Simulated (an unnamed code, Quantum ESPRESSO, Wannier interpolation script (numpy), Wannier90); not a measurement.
**Spin Hall response of honeycomb sheet of PSb**

Aim: the intrinsic spin Hall conductivity of honeycomb sheet of PSb and its change with filling.

Main program and level: unnamed code; PBE, plane waves, spinors with spin–orbit coupling; Wannier interpolation.

## 1. Starting point

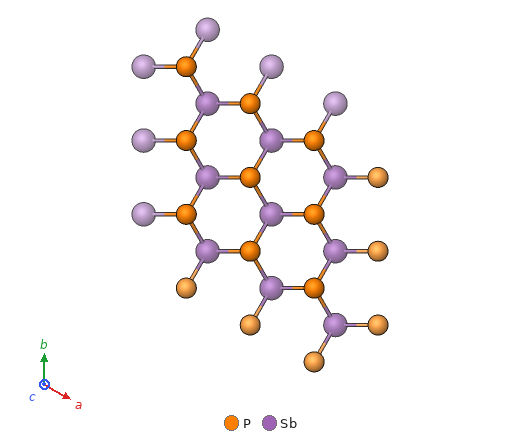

The starting structure, seen from above (phosphorus orange, antimony purple). 3×3×1 cells are drawn. Some periodic images of atoms are drawn too.

The cell holds 2 atoms: 1 P and 1 Sb. Cell: a = 3.504 Å, b = 3.504 Å, c = 14.400 Å, α = 90.0°, β = 90.0°, γ = 120.0°. own sheet built from covalent radii, 13 A of vacuum; start for a relaxation. Vacuum lies along c.

 

## 2. Coarse relaxation

The built sheet is only a guess, so atoms and in-plane cell are relaxed first, cheaply: no spin–orbit coupling and a coarse mesh. The height of the cell is held.

Contents of input.yaml:

```yaml
crystal:
  lattice:
    - [3.503541, 0.0, 0.0]
    - [-1.751771, 3.034156, 0.0]
    - [0.0, 0.0, 14.4]
  atoms:
    - { symbol: P, position: [0.33333333, 0.66666667, 0.54861111] }
    - { symbol: Sb, position: [0.66666667, 0.33333333, 0.45138889] }
kpoints:
  mp_grid: { grid: [6, 6, 1] }
scf:
  occupations: { method: fermi_dirac, width: 0.05 }
  max_iter: 100
hamiltonian:
  xc: pbe
relax:
  adjacent_minimum: "off"
  f_tol: 0.05
  max_steps: 40
  cell: { fix: [c, alpha, beta] }
```

Command:

```sh
> dft run input.yaml --threads 4 --pin off --max-ram 10240MiB --backend cpu --events-out ev --progress --plain --runs-dir out
```

Numbers of over 12 decimals in the logs are rounded to 6 here.

Log:

```text
Engine: dft, aarch64-unknown-linux-gnu
Pseudopotentials: kind: paw
Pseudopotential: P, paw, valence charge 5, recommended cutoff 420 eV (normal), P.paw
Pseudopotential: Sb, paw, valence charge 15, recommended cutoff 420 eV (normal), Sb.paw
Functional definition: PBE
  parameter kappa = 0.804
  parameter beta = 0.066725
  exchange = pbe_x(kappa = kappa, mu = beta*pi^2/3)
[...]
--- Relaxed structure (4 steps of the walk, 4 accepted, 1 SCFs on fresh bases) ---
  F+E_penalty+E_count = -7239.88043901 eV   max|allowed force component| = 3.358e-2 eV/Å   (the final SCF, on the basis selected at the relaxed cell)
  cell:  # Å, volume = 174.3391 Å³
    - [3.738960, 3.080725297946948e-7, 0]
    - [-1.869480, 3.238034, 0]
    - [0, 0, 14.4]
  atoms:
    - { symbol: P, position: [0.333333, 0.666667, 0.549555] }
    - { symbol: Sb, position: [0.666667, 0.333333, 0.450445] }
[key lines of the parts left out:]
SCF converged after 7 iterations
Free energy (F): -7239.880439 eV
Fermi energy:    -0.909665 eV
P = ⅓ Tr σ = 0.0365 GPa (0.365 kbar)
```

Run time: 2.2 s. Hardware: 4 threads of Arm Neoverse V2, shared host; peak memory 0.38 GiB.

Relaxation path:

| step | energy less that of the first step (eV) | largest force component (eV/Å) | pressure (GPa) | volume (Å³) |
| --- | --- | --- | --- | --- |
| 1 | 0.0000 | 1.5361 | 3.70 | 153.08 |
| 2 | -0.2606 | 0.3141 | 0.26 | 168.09 |
| 3 | -0.2624 | 0.4852 | 0.07 | 178.42 |
| 4 | -0.2792 | 0.0344 | 0.02 | 174.34 |
| 5* | -0.2813 | 0.0336 | 0.04 | 174.34 |

Relaxation steps marked * repeat the geometry before them on a plane-wave basis chosen anew for their cell, so energy and pressure can jump there.

Forces are held to the 6 operations that the run works with; a distortion that breaks them can't arise in this run.

| cell as run | before | after | change |
| --- | --- | --- | --- |
| a (Å) | 3.504 | 3.739 | +6.7 % |
| b (Å) | 3.504 | 3.739 | +6.7 % |

The atoms that moved most (Å, along periodic axes as changes of fractional coordinates times the final cell, across vacuum about the mean position):

| atom | dx | dy | dz | length |
| --- | --- | --- | --- | --- |
| P1 | 0.000 | 0.000 | 0.014 | 0.014 |
| Sb2 | 0.000 | 0.000 | -0.014 | 0.014 |

Final coordinates:

```xyz
2
Lattice="3.7390 0.0000 0.0000 -1.8695 3.2380 0.0000 0.0000 0.0000 14.4000" Properties=species:S:1:pos:R:3
P     0.0000    2.1587    7.9136
Sb    1.8695    1.0793    6.4864
```

## 3. Relaxation

A finer mesh and a tighter force limit carry the relaxation on; a new start also renews the basis for the changed cell.

Contents of input.yaml:

```yaml
crystal:
  lattice:
    - [3.7389601562, 3.081e-07, 0.0]
    - [-1.8694803449, 3.238034325, 0.0]
    - [0.0, 0.0, 14.4]
  atoms:
    - { symbol: P, position: [0.3333333333, 0.6666666667, 0.5495547632] }
    - { symbol: Sb, position: [0.6666666667, 0.3333333333, 0.4504452368] }
kpoints:
  mp_grid: { grid: [7, 7, 1] }
scf:
  occupations: { method: fermi_dirac, width: 0.05 }
  max_iter: 100
hamiltonian:
  xc: pbe
relax:
  adjacent_minimum: "off"
  f_tol: 0.01
  max_steps: 60
  cell: { fix: [c, alpha, beta] }
```

Log:

```text
[...]
Crystal: 2 atoms, lattice volume = 174.339 Å³
Basis set: ecut = 420 eV, 3421 PW (Γ), exchange–correlation on 50×50×200 points (8 copies of the dense FFT grid, shifted against one another)
Bands: 14, of which v1, the nominal top of the filled ones, is band 10 counted from 1 (9 counted from 0)
Symmetry: 6 space group operations
[...]
k-points: 8 of 49 (time reversal used)
[...]
-0.000000      -0.000949       0.000000
        0.000000       0.000000      -0.002909
  P = ⅓ Tr σ = -0.0016 GPa (-0.016 kbar)
--- Relaxed structure (3 steps of the walk, 2 accepted, 1 SCFs on fresh bases) ---
[...]
cell:  # Å, volume = 174.1916 Å³
    - [3.737379, 3.079567330572435e-7, 0]
    - [-1.868690, 3.236665, 0]
    - [0, 0, 14.4]
  atoms:
    - { symbol: P, position: [0.333333, 0.666667, 0.549707] }
    - { symbol: Sb, position: [0.666667, 0.333333, 0.450293] }
[key lines of the parts left out:]
SCF converged after 6 iterations
Free energy (F): -7239.889444 eV
Fermi energy:    -0.875501 eV
```

Wall time 2.1 s (4 threads); peak memory 0.38 GiB.

Little changed from the start: no atom moved by 0.005 Å and no cell edge by 0.1 %.

## 4. Self-consistent run

A spin Hall current needs spin–orbit coupling here, so the states are spinors from the start. The run fixes the density and the energy scale for the windows of the Wannier step. A path through the zone is solved too, as a test for the model.

Contents of input.yaml:

```yaml
crystal:
  lattice:
    - [3.7373786003, 3.08e-07, 0.0]
    - [-1.8686895669, 3.2366646575, 0.0]
    - [0.0, 0.0, 14.4]
  atoms:
    - { symbol: P, position: [0.3333333333, 0.6666666667, 0.5497072123] }
    - { symbol: Sb, position: [0.6666666667, 0.3333333333, 0.4502927877] }
kpoints:
  mp_grid: { grid: [7, 7, 1] }
  band_path:
    path:
      - [0.0, 0.0, 0.0]
      - [0.5, 0.0, 0.0]
      - [0.3333333333, 0.3333333333, 0.0]
      - [0.0, 0.0, 0.0]
    npoints: 15
scf:
  occupations: { method: fermi_dirac, width: 0.05 }
  n_extra_bands: 8
  max_iter: 120
hamiltonian:
  xc: pbe
magnetization:
  noncollinear: true
  spin_orbit: true
output:
  write_bands: true
  eigenvalues: true
checkpoint:
  write: ck
```

Log:

```text
[...]
non-collinear run that drives no moment, with spin-orbit: no starting moment large enough to seed its density (crystal.atoms[].spin), no starting occupations that ask for one, no magnetisation constraint and no magnetic field, so the semilocal B_xc is pinned to zero
Crystal: 2 atoms, lattice volume = 174.192 Å³
Basis set: ecut = 420 eV, 3397 PW (Γ)
Bands: 28, of which v1, the nominal top of the filled ones, is band 20 counted from 1 (19 counted from 0)
Symmetry: 6 space group operations + 6 with time reversal
[...]
k-points: 8 of 49 (time reversal used)
Projection manifold: j_resolved (fully-relativistic pseudo-atomic orbitals)
[...]
SCF iter   1: F=—  HF=-7242.530211 eV  |F-HF|=—  |Δ(HF+E_count)|=         —  Δρ=1.79e-2  dr2=1.34e0  dr2_m=0.00e0 (ungated)  ethr=3.10e-3  |M|=0.00e0 ∫|m|=0.00e0 μB  |m|>n=0.0e0 m-floor=0.0e0 τ_xc=0.0e0  β_m=0.30  ⟨swp⟩=13.0  Hψ=1719  notcnv=0  defer=2
[...]
SCF iter   8: F=-7242.297644 eV  HF=-7242.297644 eV  |F-HF|=1.54e-8  |Δ(HF+E_count)|=   8.96e-8  Δρ=4.91e-6  dr2=3.08e-8  dr2_m=0.00e0 (ungated)  ethr=5.00e-10  |M|=0.00e0 ∫|m|=0.00e0 μB  |m|>n=0.0e0 m-floor=0.0e0 τ_xc=0.0e0  ⟨swp⟩=13.4  Hψ=974  notcnv=0
SCF 1 converged in 8 iterations: F = -7242.297644 eV  dr2 = 3.08e-8
[...]
NSCF: frozen V_eff on 46 k-points
SCF converged after 8 iterations
Magnetization: |M| = 0.0000 μB,  M = (+0.0000, +0.0000, +0.0000) μB
Absolute magnetization: 0.0000 μB (∫|m|)
  site 0: m = (+0.0000, +0.0000, +0.0000) μB, |m| = 0.0000 μB  (R = 1.07 Å)
  site 1: m = (+0.0000, +0.0000, +0.0000) μB, |m| = 0.0000 μB  (R = 1.07 Å)
Free energy (F): -7242.297644 eV
[...]
Internal energy: -7242.297644 eV  (E = F + TS)
E sigma→0 (E₀):  -7242.297644 eV
Fermi energy:    -0.860147 eV
[...]
--- Band table (eV; the first three rows and the last of 8) ---
  k-point 0: bands = [... 16 lower, -1.8007, -1.8007, -1.6638, -1.6638, 0.5458, 0.5458, 1.7319, 1.7319, ... 4 higher]
  k-point 1: bands = [... 16 lower, -2.2555, -2.2157, -1.9315, -1.9077, 0.8429, 0.8996, 2.0022, 2.2353, ... 4 higher]
  k-point 2: bands = [... 16 lower, -2.9518, -2.9238, -2.0343, -1.9245, 0.0031, 0.1001, 2.2386, 2.3924, ... 4 higher]
  k-point 7: bands = [... 16 lower, -3.9773, -3.8158, -2.8800, -2.7752, 0.3788, 0.5131, 2.0503, 2.2135, ... 4 higher]
```

Run time: 7.1 s. Hardware: 4 threads; peak memory 0.72 GiB.

This step gave:

| Property | Result |
| --- | --- |
| Fermi energy | -0.8601 eV |
| gap, the smaller of mesh and path | 1.606 eV |

The run, held to time reversal, converged; its Fermi energy lies at -0.86 eV on this program's zero.

## 5. Topological invariants

The run restarts from the converged density, follows the filled states over planes of the zone, and reads parities where the symmetry of the state allows it.

input.yaml, the sections that differ from step 4:

```yaml
kpoints:
  mp_grid: { grid: [7, 7, 1] }
checkpoint:
  read: ck
output:
  topological_invariants: true
# crystal, scf, hamiltonian, magnetization: as in step 4
```

Log:

```text
[...]
Crystal: 2 atoms, lattice volume = 174.192 Å³
Basis set: ecut = 420 eV, 3397 PW (Γ)
Bands: 28, of which v1, the nominal top of the filled ones, is band 20 counted from 1 (19 counted from 0)
Symmetry: 6 space group operations + 6 with time reversal
[...]
k-points: 8 of 49 (time reversal used)
[...]
--- Topological invariants of the lowest 20 bands, as many as the electrons (of this functional, at the state reached) ---
  two sampled axes: the sheet's index is ν = 0
  bands 20 and 21 are separated throughout the plane, as estimated from the states at the SCF's k-points
  smallest direct gap kept (no minimum is searched for): 1.9276 eV, known to 3.9e-4 eV, at k = (0.0000, 0.2857, 0.0000) in reciprocal vectors
  plane       ν
  k3 = 0      0
[key lines of the parts left out:]
Converged-ψ floor refinement (derivative, response, wavefunction or occupation consumer): ⟨swp⟩=6.8  Hψ=1887  notcnv=0
SCF converged after 3 iterations
Magnetization: |M| = 0.0000 μB,  M = (+0.0000, +0.0000, +0.0000) μB
Free energy (F): -7242.297644 eV
Fermi energy:    -0.860118 eV
```

Elapsed: 7 s, on 4 threads; peak memory 0.71 GiB; 26 s of CPU time.

Planes of the zone:

| normal | place | result |
| --- | --- | --- |
| b3 | centre | ν = 0 |

The Z₂ index is 0: no edge states are protected by time reversal.

## 6. Overlaps and projections

The dense sums are done on a tight-binding model made from this coarse mesh. The frozen window covers the Fermi energy, where the model has to be best; the outer window reaches high to give the trial orbitals states to project on.

Trial orbitals: P 3s, P 3p, Sb 5s and Sb 5p (16 spinor functions). The windows are counted from the Fermi energy of the run before: outer to 10.0 eV above it, frozen to 2.6 eV.

input.yaml: that of step 5 with these lines changed.

```diff
@@ -22,2 +22,10 @@
 output:
-  topological_invariants: true
+  wannier:
+    kmesh: [4, 4, 1]
+    projections:
+      - { species: P, l: s, shell: 3 }
+      - { species: P, l: p, shell: 3 }
+      - { species: Sb, l: s, shell: 5 }
+      - { species: Sb, l: p, shell: 5 }
+    seedname: w
+    disentanglement: { window: [-14.09, 9.14], frozen_window: [-14.09, 1.78] }
```

Log:

```text
[...]
Crystal: 2 atoms, lattice volume = 174.192 Å³
Basis set: ecut = 420 eV, 3397 PW (Γ)
Bands: 28, of which v1, the nominal top of the filled ones, is band 20 counted from 1 (19 counted from 0)
Symmetry: 6 space group operations + 6 with time reversal
[...]
k-points: 8 of 49 (time reversal used)
Projection manifold: j_resolved (fully-relativistic pseudo-atomic orbitals)
[...]
SCF iter   3: F=-7242.297644 eV  HF=-7242.297644 eV  |F-HF|=3.80e-9  |Δ(HF+E_count)|=   5.86e-9  Δρ=2.12e-6  dr2=7.54e-9  dr2_m=0.00e0 (ungated)  ethr=8.63e-11  |M|=0.00e0 ∫|m|=0.00e0 μB  |m|>n=0.0e0 m-floor=0.0e0 τ_xc=0.0e0  ⟨swp⟩=1.0  Hψ=521  notcnv=0
SCF 1 converged in 3 iterations: F = -7242.297644 eV  dr2 = 7.54e-9
[...]
WARN: eigensolver did not converge in 4 slots of this pass, the one above among them; of largest residual over every band (k=1): 2 band(s) unlocked (lowest unlocked band 26, counted from 0; max residual 1.45e-4 eV among the unlocked bands, 1.45e-4 eV over every band); of lowest unlocked band (k=0): band 26
the Wannier pass solved 6 of the 16 points of its mesh, and has the states at the others by symmetry: states obtained by the crystal's operations at points that were solved too leave a residual of 1.31e-13 eV (read by the count's bands and the next), within 6.67e-6 eV
[...]
SCF converged after 3 iterations
Magnetization: |M| = 0.0000 μB,  M = (+0.0000, +0.0000, +0.0000) μB
Absolute magnetization: 0.0000 μB (∫|m|)
  site 0: m = (+0.0000, +0.0000, +0.0000) μB, |m| = 0.0000 μB  (R = 1.07 Å)
  site 1: m = (+0.0000, +0.0000, +0.0000) μB, |m| = 0.0000 μB  (R = 1.07 Å)
Free energy (F): -7242.297644 eV
[...]
Internal energy: -7242.297644 eV  (E = F + TS)
E sigma→0 (E₀):  -7242.297644 eV
Fermi energy:    -0.860118 eV
[...]
--- Band table (eV; the first three rows and the last of 8) ---
  k-point 0: bands = [... 16 lower, -1.8007, -1.8007, -1.6638, -1.6638, 0.5458, 0.5458, 1.7319, 1.7319, ... 4 higher]
  k-point 1: bands = [... 16 lower, -2.2555, -2.2157, -1.9315, -1.9077, 0.8430, 0.8997, 2.0023, 2.2354, ... 4 higher]
  k-point 2: bands = [... 16 lower, -2.9518, -2.9237, -2.0343, -1.9245, 0.0031, 0.1002, 2.2386, 2.3924, ... 4 higher]
  k-point 7: bands = [... 16 lower, -3.9773, -3.8158, -2.8800, -2.7752, 0.3788, 0.5131, 2.0504, 2.2136, ... 4 higher]
```

It took 9.9 s on 4 threads; peak memory 0.72 GiB; 37 s of CPU time.

The run warns that some states missed the solver's threshold; the test on the path below shows whether that reached the model.

The run wrote the overlaps, projections and energies for the next step.

## 7. Berry-phase sums

The spin Berry curvature peaks sharply where spin–orbit coupling splits states near the Fermi energy, so the sum is repeated on finer meshes, and a temperature smooths the occupation step.

A script picks the subspace from the projections, lowers the spread by a short descent, and takes spin and orbital operators from the orthonormalised projections. Pairs of states closer than 0.02 eV are damped in the spin and orbital sums (the key broadening serves the optics alone). Meshes are rounded to multiples of the Wannier mesh, and the results are averaged over the point group, which imposes its zeros and equalities. The tops of the windows are set anew from the energies on the Wannier mesh. The cell holds 14.4 Å along the normal, vacuum included. Logs give S/cm of that cell; tables and results give the sheet's conductance, and components with a current or field along the normal have no meaning.

Contents of berry.in:

```
seed = w
model = projections
fermi_energy = -0.86088
temperature = 100
threads = 4
meshes = 52 52 1  108 108 1  160 160 1
reduce_mesh = true
outer_window = -14.09 8.65
frozen_window = -14.09 2.03
subspace_iterations = 15
spread_steps = 150
start = atomic
broadening = 0.05
plane = -0.5 -0.5 -0.0  1 0 0  0 1 0
plane_points = 61
bands_file = bands.tsv
path = 0 0 0  0.5 0 -0  0.33333333 0.33333333 -0  0 0 0
check_window = 2.3
```

Command:

```sh
> python berry.py berry.in
```

Log:

```text
Wannier interpolation of Berry-phase quantities

 bands 42, functions 16, k-points 16 (4 4 1), neighbours 8
 states in the outer window: 28 to 30; frozen: 12 to 14
 subspace: Omega_I = 22.8803 A^2 after 15 iterations; least singular value of the projections 5.47e-01; spread descent 50 steps; share on the trial orbitals 0.9852
 total spread 28.9470 A^2
   n      centre (A)                     spread (A^2)
   1    0.0000    2.2118    7.3146     1.5049
   2    0.0000    2.2118    7.3146     1.5049
   3    0.0001    2.6196    8.2821     1.4079
   4    0.0001    2.6196    8.2821     1.4079
   5   -0.0001    2.2590    7.9302     1.9734
   6   -0.0001    2.2590    7.9302     1.9734
[...]
sums are averaged over 12 operations of the point group (6 with time reversal)

 bands on the path within 2.3 eV of the Fermi level: miss against the run's own, r.m.s. 68.6 meV, largest 284 meV (467 levels)
 model ready after 0 s

 anomalous Hall conductivity at the Fermi level (S/cm)
   mesh            T = 0: yz          zx          xy    |  T: yz          zx          xy       seconds   points summed
   52   52    1          0.0         0.0         0.0  |         0.0         0.0         0.0       0.4      2704
  108  108    1          0.0         0.0         0.0  |         0.0         0.0         0.0       0.2      1200
  160  160    1          0.0         0.0         0.0  |         0.0         0.0         0.0       0.4      2464
 mesh 52 52 1: spin Hall z:xy x:yz y:zx       4.0       1.7       1.8; orbital      -2.9      17.6      40.5; Nernst   0.000   0.000   0.000
 mesh 108 108 1: spin Hall z:xy x:yz y:zx       3.9       1.6       1.7; orbital      -3.5      17.4      42.0; Nernst   0.000   0.000   0.000
 mesh 160 160 1: spin Hall z:xy x:yz y:zx       3.9       1.6       1.7; orbital      -3.5      17.4      42.0; Nernst   0.000   0.000   0.000
 largest part removed by the averaging on the shifted mesh 52 52 1 (noise of model and mesh): ahc 0, shc 0, ohc 6

 at the Fermi level, T = 100 K: states below 10.000, density of states 0.000 /eV a cell
[...]
plasma energies xx yy zz (eV):    0.000    0.000    0.000
[...]
spin Hall conductivity ((hbar/e) S/cm); rows current, columns field
   x        -0.1        0.0        0.0
             0.0        0.1        1.6
             0.0       -1.7        0.0
   y         0.0        0.1       -1.6
             0.1        0.0        0.0
             1.7        0.0        0.0
   z         0.0        3.9        0.0
            -3.9        0.0        0.0
             0.0        0.0        0.0
 orbital (atom-centred) Hall conductivity ((hbar/e) S/cm); rows current, columns field
   x       -45.6        0.0        0.0
             0.0       45.6       17.4
             0.0      -42.0        0.0
   y         0.0       45.6      -17.4
            45.6        0.0        0.0
            42.0        0.0        0.0
   z         0.0       -3.5        0.0
             3.5        0.0        0.0
             0.0        0.0        0.0
[...]
curvature map on 61 x 61 points: largest |Omega| x y z (A^2)        1.7        1.6        1.7

 done after 2 s
```

It took 2.1 s on 4 threads; peak memory 0.1 GiB.

The model misses the run's bands near the Fermi energy by more than 50 meV r.m.s. or 400 meV, so its sums are not taken as properties.

Numbers from this step:

```
least singular value of the projections            : 0.5469
miss along the path near the Fermi energy, r.m.s.  : 0.06855 eV
miss along the path near the Fermi energy, largest : 0.2835 eV
```

## 8. Results

```json
{
  "Hall conductivities": "none obtained"
}
```

No Hall value is taken from this chain: the model missed its limits, as told above.

[Logs and program files are shortened in this print: banners, set-up blocks, solver, clock and traceback lines can be left out without a mark of their own.]

[Logs are printed without paths, hosts, clocks, repeated set-up lines and the standing remarks that a program may print on its own settings, such as how far it seeks lower states.]

[Hosts, paths, dates, database ids (printed as entryN), source tags and the programs' standing remarks are cut or masked in the printed files.]

[Where a cell is said to come from a database of computed structures, the database is the Materials Project.]

[Lattice constants of own cells that a recipe calls measured were typed without a cited source.]

[This study's Quantum ESPRESSO runs used version 7.5.]
